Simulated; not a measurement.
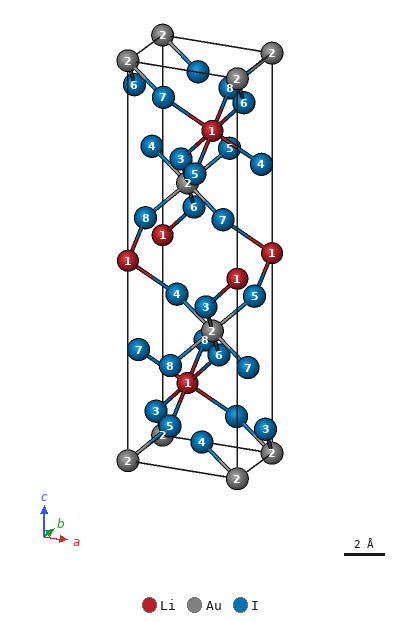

*The structure as given in the input (ball-and-stick view of the cell 3 times as large as that of the calculation, set on its symmetry axes, seen slightly off an axis; atoms are numbered from 1 in the order of the input).*

Near neighbours in the crystal (not all of them lie inside the picture): Li has 6 I at 3.06 Å; Au has 6 I at 2.79 Å; I has 1 Au at 2.79 Å and 1 Li at 3.06 Å.

# Run report: LiAuI6, single-point calculation (part 1 of 2)

The run: single-point calculation of LiAuI6 (R-3, 8 atoms in the cell). Method and program: DFT, PBEsol, plane waves, PAW, no spin polarisation.

The structure is a generated one, with these elements put on the sites of a known structure type; it need not be a known phase. Figures and captions count atoms from 1; the log counts them from 0 in places.

## What the program printed
```
Warning: crystal.lattice misses the space group found at crystal.symmetry.tolerance 3.0e-4 in a digit that the deck types, which is why this is a warning: making the lattice exact moves one of its numbers by a whole unit of that number's last typed decimal, or more. The operation that it misses by the most changes a squared length by the fraction 1.44e-6. The run uses the lattice that is a stretch of the typed one, with no rotation, onto the one that keeps every operation to a double's rounding (on a very oblique basis the stretch itself rounds by more); the deck's lattice vector that moved farthest moved by 3.13e-6 Å. To run the lattice as typed, set crystal.symmetry.tolerance under 1.43e-6, the least fraction by which an operation that the lattice misses changes a squared length (the same key also sets how far an atom may lie from its image, so lowering it can lose operations that the atoms keep only within it), or set crystal.symmetry.detect: false (a key that needs symmetry detection or time reversal refuses this as the deck is read). crystal.lattice made exact, in Å and degrees: [[3.7705214391029744, 6.530734703554071, -1.6032402653378446e-7], [-3.7705214391029744, 6.530734703554071, -1.6032402644656833e-7], [-7.851947846893724e-17, -4.353822969036012, 6.789101106882691]]. Pasted over the deck's crystal.lattice, beside positions in fractional coordinates, it runs the same cell (given as lengths and angles, that cell in the form's own orientation, a rigid turn of the misfit's size from the one run here, for which a checkpoint.post_process_only pass over this run's state can be refused: where this run relaxes nothing, give such a pass this deck's own crystal.lattice, as typed; behind a relaxation, as crystal.lattice, the state's own cell, identity.cell in its checkpoint.json), and a matrix so pasted ends this notice, except on a very skew basis of the lattice, where the rounding of the pasted numbers themselves can read as a misfit: the cell is then moved again, and that move is told again. The lattice as run is in this notice's lattice.as_run_ang field (Run.prep()["deck_notices"] in Python, the deck_notice line of an events file, deck_notices of dft run --dry-run=json, or deck_notices in record.json in the deck's checkpoint.write directory).
Engine: dft, x86_64-unknown-linux-gnu
Pseudopotentials: kind: paw
Pseudopotential: Li, paw, valence charge 3, recommended cutoff 420 eV (normal), Li.paw
Pseudopotential: Au, paw, valence charge 19, recommended cutoff 420 eV (normal), Au.paw
Pseudopotential: I, paw, valence charge 17, recommended cutoff 420 eV (normal), I.paw
Functional definition: PBEsol
  exchange = pbesol_x
  correlation = pbesol_c
Crystal: 8 atoms, lattice volume = 334.353 Å³
Basis set: ecut = 420 eV, 6569 PW (Γ), exchange–correlation on 108×108×108 points (8 copies of the dense FFT grid, shifted against one another)
Bands: 75, of which v1, the nominal top of the filled ones, is band 62 counted from 1 (61 counted from 0)
Symmetry: 6 space group operations
Space group: R-3 (ITA 148), of the structure as read, at distance tolerance 2.1e-3 Å
k-points: 6 of 27
Non-local potential: Li, projectors of the file, l = 0: 3, l = 1: 2, l = 2: 1
Non-local potential: Au, projectors of the file, l = 0: 3, l = 1: 2, l = 2: 2, l = 3: 1
Non-local potential: I, projectors of the file, l = 0: 2, l = 1: 2, l = 2: 2, l = 3: 2
PAW form: soft (Blöchl's): semilocal exchange-correlation on the pseudo side does not see the compensation charge
PAW frozen core: Au, regenerated for the run's functional, and the local potential with it (the file was generated under x = pbe(κ = 0.804, μ = 0.2195149727645171), c = pbe(β = 0.06672455060314922))
PAW frozen core: I, regenerated for the run's functional, and the local potential with it (the file was generated under x = pbe(κ = 0.804, μ = 0.2195149727645171), c = pbe(β = 0.06672455060314922))
PAW one-centre angular grid: Li, 110 points (default); XC on 64 Gauss nodes
PAW one-centre angular grid: Au, 590 points (default); XC on 64 Gauss nodes
PAW one-centre angular grid: I, 590 points (default); XC on 64 Gauss nodes
Initial density: superposition of atomic densities (neutral atoms: chi_scale 0, normalization atom), corrected by the library's trained network
Initial wavefunctions: pseudopotential atomic-orbital guess
Functional: x = pbesol(κ = 0.804, μ = 0.12345679012345678), c = pbesol(β = 0.046)
SCF iter   1: F=—  HF=-57804.332420 eV  |F-HF|=—  |Δ(HF+E_count)|=         —  Δρ=5.18e-3  dr2=1.11e-1  ethr=1.77e-3  ⟨swp⟩=14.3  Hψ=2015  notcnv=0
preconditioner: auto → Resta (q_TF=auto, 2.313 Å⁻¹)  ε∞=3.4  [insulator: Δε(μ)=0.355 eV  Ē_g=9.706 eV  σ=0.016 eV  W_gap=1.00  n_scr=64 (ndim 8)  ℏωp=14.9 eV  f_vac=0.170  D(μ)=-0.00/eV (n_scr^D=0)  ε∞_Penn≈3.4]
SCF iter   2: F=—  HF=-57804.315797 eV  |F-HF|=—  |Δ(HF+E_count)|=   1.66e-2  S|Δr|=    0.00e0  Δρ=2.43e-3  dr2=3.08e-2  ethr=8.94e-5  ⟨swp⟩=5.8  Hψ=1126  notcnv=0  defer=15
SCF iter   3: F=—  HF=-57804.311836 eV  |F-HF|=—  |Δ(HF+E_count)|=   3.96e-3  S|Δr|=    0.00e0  Δρ=1.18e-3  dr2=4.99e-3  ethr=2.49e-5  ⟨swp⟩=4.3  Hψ=1030  notcnv=0  defer=10
SCF iter   4: F=—  HF=-57804.311881 eV  |F-HF|=—  |Δ(HF+E_count)|=   4.46e-5  S|Δr|=    0.00e0  Δρ=3.34e-4  dr2=5.12e-4  ethr=4.02e-6  ⟨swp⟩=6.3  Hψ=1106  notcnv=0  defer=8
iter 5 solved again at ethr=3.72e-8 eV; its pass at ethr=4.13e-7 eV (dr2=4.62e-5 eV) is discarded
SCF iter   5: F=—  HF=-57804.312200 eV  |F-HF|=—  |Δ(HF+E_count)|=   3.19e-4  S|Δr|=    0.00e0  Δρ=9.48e-5  dr2=4.56e-5  ethr=3.72e-8  ⟨swp⟩=4.5  Hψ=2047  notcnv=0  defer=4
SCF iter   6: F=—  HF=-57804.312262 eV  |F-HF|=—  |Δ(HF+E_count)|=   6.17e-5  S|Δr|=    0.00e0  Δρ=2.22e-5  dr2=3.46e-6  ethr=3.67e-8  ⟨swp⟩=3.7  Hψ=972  notcnv=0  defer=4
SCF iter   7: F=—  HF=-57804.312272 eV  |F-HF|=—  |Δ(HF+E_count)|=   9.97e-6  S|Δr|=    0.00e0  Δρ=1.09e-5  dr2=5.46e-7  ethr=2.79e-9  ⟨swp⟩=4.2  Hψ=1111  notcnv=0  defer=3
SCF iter   8: F=-57804.312273 eV  HF=-57804.312273 eV  |F-HF|=4.34e-8  |Δ(HF+E_count)|=   1.23e-6  S|Δr|=    0.00e0  Δρ=4.07e-6  dr2=7.54e-8  ethr=4.40e-10  ⟨swp⟩=4.0  Hψ=1166  notcnv=0  defer=3
SCF 1 converged in 8 iterations: F = -57804.312273 eV  dr2 = 7.54e-8
  Residual-converged pass: ⟨swp⟩=7.5  Hψ=2296  notcnv=0  max |occ|·‖R‖ = 9.4e-9 eV (tolerance 1.0e-8 eV)  dr2=7.73e-8  dr2_onsite=1.72e-8  max |Δocc| = 8.2e-36
  greatest PAW one-centre occupation: 1.001 electrons in one spin orbital (limit 2), on the Au atom at site 1 (counted from 0), in its partial waves of l = 0
```

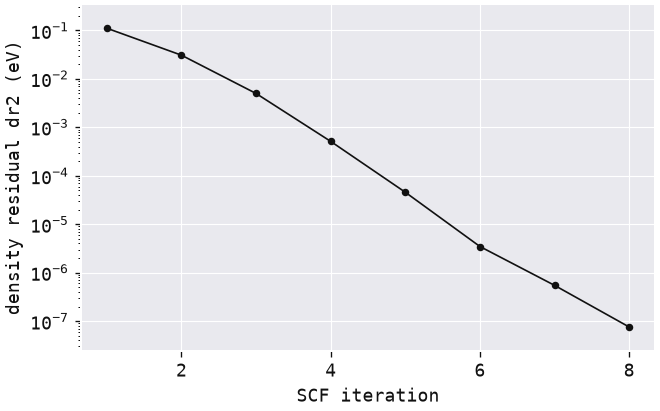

*Convergence of the self-consistent field: density residual dr2 against the SCF iteration.*

The residual falls at every step.

```
SCF converged after 8 iterations
Stability not checked: this state was not tested for a lower state beside it, because cold or Methfessel-Paxton smearing, or corrected tetrahedra, fill the levels in a way that the test cannot read (fill_not_monotonic; see scf.lower_state_search)
Free energy (F): -57804.312273 eV
Harris-Foulkes:  -57804.312273 eV  (|F-HF|=4.34e-8)
Internal energy: -57804.312273 eV  (E = F + TS)
E sigma→0 (E₀):  -57804.312273 eV
Fermi energy:    3.612917 eV
Step filling:    the computed levels leave a gap of 0.2738 eV = 17.0 smearing widths at the electron count; against every level under it full and every level over it empty, smearing changes F+E_penalty+E_count by +3.28e-32 meV and its σ→0 estimate by -1.16e-30 meV
--- Per-component energies (eV) ---
  E_band       = -3082.573495
  E_kinetic    = 1750.390118
  E_local      = -17832.857233  (includes V_loc(G=0)·N_el)
  E_nonlocal   = -493.638335
  E_hartree    = 8704.979092
  E_xc         = -992.959809
  E_vxc        = -1049.111557  (∫ρ·V_xc dr)
  E_paw        = -37998.638059  (= ΣΔE_a)
  E_vpaw       = -2867.313117  (= ΣTr[D̂ρ^β])
  E_aug_tail   = 0.001519  (compensation charges beyond the density's cutoff)
  E_ewald      = -10944.371896
  E_core_change = 2.782331  (= ΣΔE_core)
  E_smearing   = 0.000000  (= −TS)
  E_closure    = 0.000000  (closes the sum)
  Σ components = -57804.312273   (vs F -57804.312273, Δ=0.00e0)
--- Forces (eV/Å), atoms counted from 1 ---
  atom   1  Li    -0.00000000     0.00000000     0.00000000
  atom   2  Au     0.00000000     0.00000000     0.00000000
  atom   3  I     -0.07308154    -0.14393093     0.07485540
  atom   4  I      0.16118862     0.00867500     0.07485540
  atom   5  I     -0.08810707     0.13525594     0.07485540
  atom   6  I      0.07308154     0.14393093    -0.07485540
  atom   7  I     -0.16118862    -0.00867500    -0.07485540
  atom   8  I      0.08810707    -0.13525594    -0.07485540
  max |Σ_I F_I| component: 2.78e-17 eV/Å
--- Stress (GPa, compression-positive) ---
       -2.135496       0.000001      -0.000000
       -0.000001      -2.135496      -0.000000
        0.000000      -0.000000      -2.650428
  P = ⅓ Tr σ = -2.3071 GPa (-23.071 kbar)
--- Band table (eV; the first three rows and the last of 6) ---
  k-point 0: bands = ["-102.7436", "-54.0924", "-54.0822", "-54.0822", "-41.7934", "-40.6332", "-40.6327", "-40.6327", "-40.6323", "-40.6322", "-40.6322", "-40.5660", "-40.5660", "-40.5659", "-40.5659", "-40.5657", "-40.5654", "-40.5317", "-40.5313", "-40.5312", "-40.5312", "-40.5310", "-40.5310", "-40.3043", "-40.3043", "-40.3043", "-40.3041", "-40.3041", "-40.3041", "-40.3034", "-40.3034", "-40.3033", "-40.3032", "-40.3032", "-40.3029", "-8.6673", "-7.9458", "-7.8969", "-7.8969", "-7.8708", "-7.8708", "-1.5669", "-1.5669", "-1.4856", "-1.1097", "-1.0880", "-1.0880", "0.6604", "0.6604", "0.8844", "1.7827", "2.0028", "2.0028", "2.2774", "2.6243", "2.9749", "2.9749", "3.4316", "3.4316", "3.4556", "3.4556", "3.4769", "4.0292", "4.0292", "6.3356", "8.7448", "8.9287", "8.9287", "8.9539", "10.6544", "10.8327", "10.8444", "10.8444", "11.1372", "11.9599"]
  k-point 1: bands = ["-102.7436", "-54.0924", "-54.0822", "-54.0822", "-41.7934", "-40.6332", "-40.6326", "-40.6326", "-40.6323", "-40.6323", "-40.6322", "-40.5660", "-40.5660", "-40.5658", "-40.5658", "-40.5657", "-40.5654", "-40.5317", "-40.5313", "-40.5312", "-40.5312", "-40.5310", "-40.5310", "-40.3043", "-40.3043", "-40.3042", "-40.3041", "-40.3041", "-40.3041", "-40.3034", "-40.3034", "-40.3033", "-40.3032", "-40.3032", "-40.3029", "-8.5724", "-8.0752", "-7.8959", "-7.8959", "-7.8730", "-7.8730", "-1.6094", "-1.6094", "-1.2797", "-1.0793", "-1.0793", "-1.0781", "0.7174", "0.9400", "0.9400", "1.9541", "2.1521", "2.1521", "2.3316", "2.5675", "2.5675", "2.7031", "2.7776", "3.3277", "3.3277", "3.4005", "3.4005", "3.9036", "3.9036", "6.7509", "8.8176", "9.3357", "9.7272", "9.7272", "10.0640", "10.8947", "11.1365", "11.1365", "11.3363", "11.6795"]
```

Cost: the run behind this (8 atoms in its input) took 16 s of wall time on one thread (processor not recorded). The program was a development build.
